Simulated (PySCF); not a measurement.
**Run report: Tm⁺, atomic calculation**

Tm⁺, configuration 1s2 2s2 2p6 3s2 3p6 3d10 4s2 4p6 4d10 4f12 5s2 5p6 6s1 7s1, multiplicity 5. Computed at this level: unrestricted LDA, cc-pVDZ-X2C, spin-free X2C-1e, Gaussian nucleus (PySCF).

Input file:
```python
from pyscf import gto, scf, dft, mp, cc
import basis_set_exchange as bse
mol = gto.M(atom="Tm 0 0 0", charge=1, spin=4, symmetry="D2h",
            basis=gto.basis.parse(bse.get_basis("cc-pVDZ-X2C", elements=["Tm"], fmt="nwchem")),
            nucmod="G")
mf = dft.UKS(mol, xc="LDA,VWN").sfx2c1e()
mf.irrep_nelec = {'Ag': (11, 9), 'B1g': (2, 2), 'B2g': (2, 2), 'B3g': (2, 2), 'Au': (1, 1), 'B1u': (6, 6), 'B2u': (6, 6), 'B3u': (6, 4)}
mf.kernel()
```

The script is an equivalent of what the driver set up; the driver started from orbitals of its own, so the log can be shorter than this script's would be, and it computed the properties (radii, ⟨L²⟩, response) afterwards. It held the occupations shell by shell, which the script's counts by irreducible representation don't always enforce.

Hardware: 1 CPU thread, shared host.

Output (extracts):
```
damping factor = 0
level_shift factor = 0
DIIS = <class 'pyscf.scf.diis.CDIIS'>
diis_start_cycle = 1
diis_space = 10
diis_damp = 0
SCF conv_tol = 1e-09
SCF conv_tol_grad = None
number electrons alpha = 36  beta = 32
XC functionals = LDA,VWN
    P. A. M. Dirac.,  Math. Proc. Cambridge Philos. Soc. 26, 376 (1930)
    F. Bloch.,  Z. Phys. 57, 545 (1929)
    S. H. Vosko, L. Wilk, and M. Nusair.,  Can. J. Phys. 58, 1200 (1980)
cycle= 1 E= -13557.2225269093  delta_E= 0.00113  |g|= 0.54  |ddm|= 1.49
cycle= 2 E= -13557.138188237  delta_E= 0.0843  |g|= 1.05  |ddm|= 0.715
cycle= 3 E= -13557.2505211806  delta_E= -0.112  |g|= 0.0178  |ddm|= 0.56
cycle= 4 E= -13557.2505270482  delta_E= -5.87e-06  |g|= 0.0107  |ddm|= 0.597
cycle= 5 E= -13557.2504703664  delta_E= 5.67e-05  |g|= 0.00223  |ddm|= 0.274
cycle= 6 E= -13557.2504728841  delta_E= -2.52e-06  |g|= 0.00117  |ddm|= 0.0211
cycle= 7 E= -13557.2504713928  delta_E= 1.49e-06  |g|= 8.42e-05  |ddm|= 0.0414
cycle= 8 E= -13557.2504713937  delta_E= -9.24e-10  |g|= 2.91e-05  |ddm|= 0.00231
converged SCF energy = -13557.2504713937  <S^2> = 6.0002658  2S+1 = 5.0001063
```

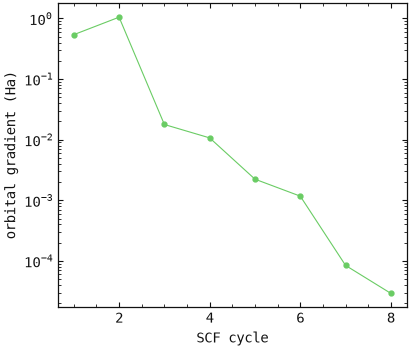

Convergence: orbital gradient against the SCF cycle. The residual falls almost steadily, with no more than small rises or pauses. It goes from 0.54 to 2.9×10⁻⁵ in 8 steps.

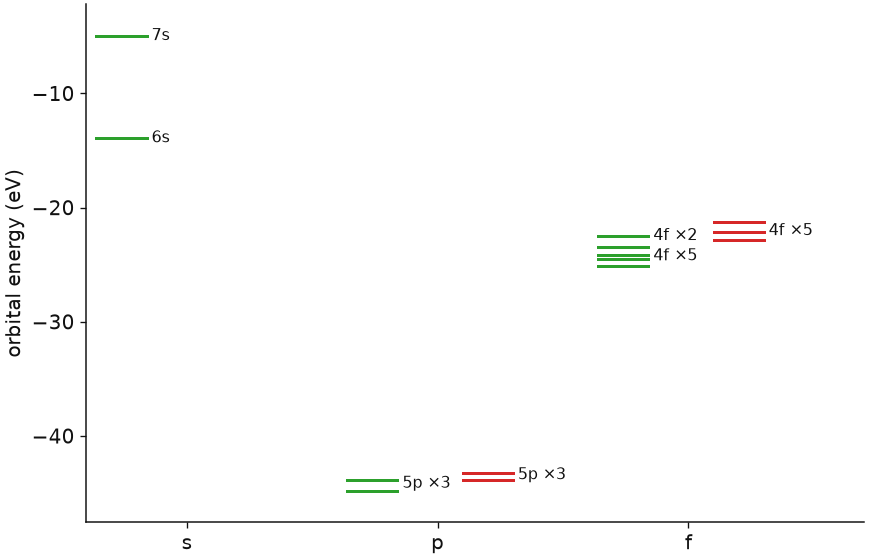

Orbital energies of the mean field, from the top down to −44.8 eV, by angular momentum, α spin at the left of each column and β at the right; ×n counts the orbitals under one label. Empty levels that the record names by l alone aren't drawn. The highest filled orbital is 7s α at −4.97 eV, the lowest empty one f β at −22.5 eV.

Summary:

- outcome: converged
- total energy: −13557.2505 hartree
- ⟨S²⟩: 6.000
- ⟨L²⟩: 24.01
- SCF iterations: 8
- CPU time: 2 s (integrals apart)

Remarks:

The driver held the occupations shell by shell, and empty d and p levels lie below the filled 7s. The script shown fixes the counts by irreducible representation only, so by itself it can fall to another configuration. This is not the ground configuration of the species. ⟨L²⟩ departs from that of the intended term, so the determinant mixes terms.
